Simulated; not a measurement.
# States layer by layer in Sr/Pt(111)

The density of states of Sr/Pt(111), projected onto the atoms of each layer (LDA, 6 × 6 k-points in the plane). Symbols along the top name the layers, the dashed line is the Fermi level. The brightest or darkest 1 % of values share one colour.

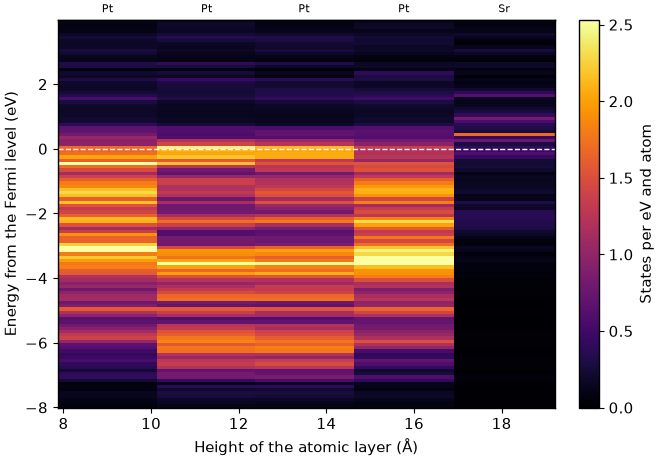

Within 1 eV of the Fermi level the Pt layer at 9.0 Å has the most states, 1.23 per eV and atom, and the Sr layer at 18.1 Å (one atom a cell, where full layers have four) the fewest, 0.44. There is one Sr atom to 26.6 Å² of surface. Sr sits on the upper face alone, in fcc hollows; whether it would rather sit elsewhere isn't told here. The lower face is bare. Spin–orbit coupling is left out.

Values given without a source come from calculations.

Cost of the run (relaxation of atoms and DOS, LDA, SrPt16, 17 atoms, k-mesh 6×6×1, cutoff 420 eV): 5 min of wall time on 4 threads of Arm Neoverse V1, shared host.
